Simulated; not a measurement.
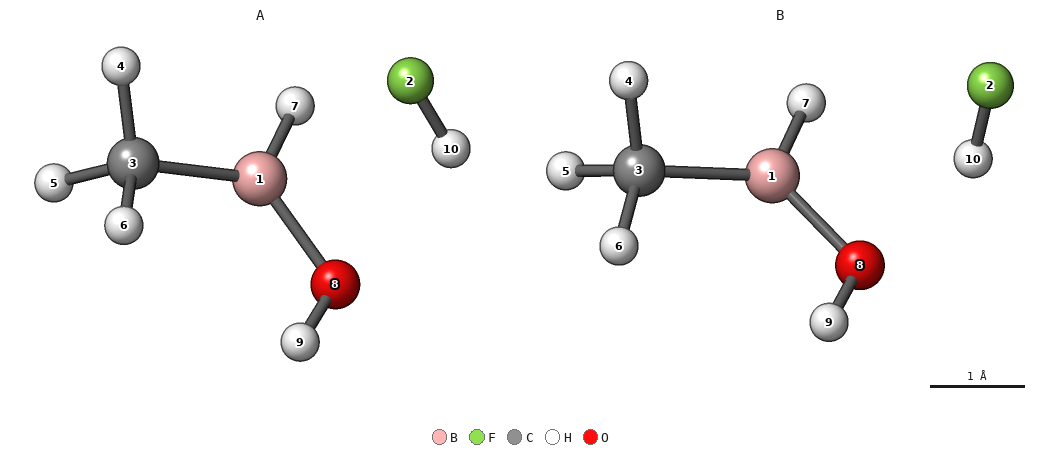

Two geometries of CH6BFO, drawn at one scale. One is the start of a relaxation, the other its converged end. A ball-and-stick model, seen at a tilt.

Level of theory: RKS PBE0-D4/6-31G*. Settings: no spin polarisation; force threshold 0.03 eV/Å; at most 50 steps.

Q: Which of the two is the end point?

A: Structure B is the relaxed one. The run was meant to prepare an end point of a later path (reaction) calculation, from a guessed geometry; whether the relaxed structure still is that end point isn't judged here. F2 moves most after the best rigid fit: 0.64 Å. By element the largest moves are F 0.64 Å, H 0.42 Å, O 0.33 Å, C 0.18 Å, B 0.10 Å. Near-neighbour distances that change, for instance: B1–O8 1.390 → 1.373 Å, F2–H10 0.931 → 0.941 Å. After 13 geometry steps the energy has fallen by 1.75 kcal/mol. The largest force component goes from 0.62 to 0.01 eV/Å. The run took 45 s on 1 thread of Arm Neoverse V1 (shared host), peak memory 0.16 GiB.

Limits of the set-up: the start holds two separate molecules, 2.2 Å apart at their closest, whose relative position is a soft coordinate.
